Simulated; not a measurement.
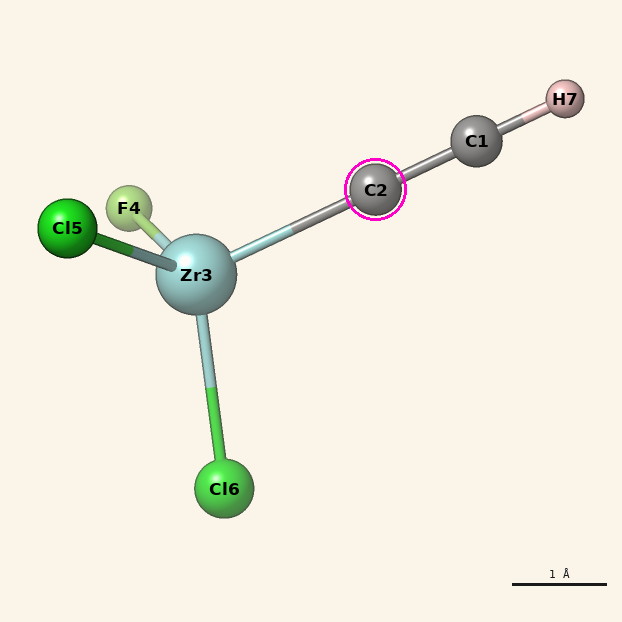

Orthographic view. Depth is shown by fading: the farther an atom, the more it takes the colour of the background. Charge 0, singlet. The geometry was computed by an optimisation with PBE0-D4/def2-TZVP.

Which atoms are bonded to the circled atom?

The circled atom is C2; it is bonded to C1, Zr3.

Which atom is nearest the viewer?

Cl5, 1.6 Å in front of the mean position.

Which atom is farthest from the viewer?

F4, 1.8 Å behind the mean position.

Time and hardware: the PBE0-D4/def2-TZVP relaxation behind this (7 atoms in its input) took 38 s on 4 threads of Arm Neoverse V1. The host was shared, so the time is rough. The program was a development build.
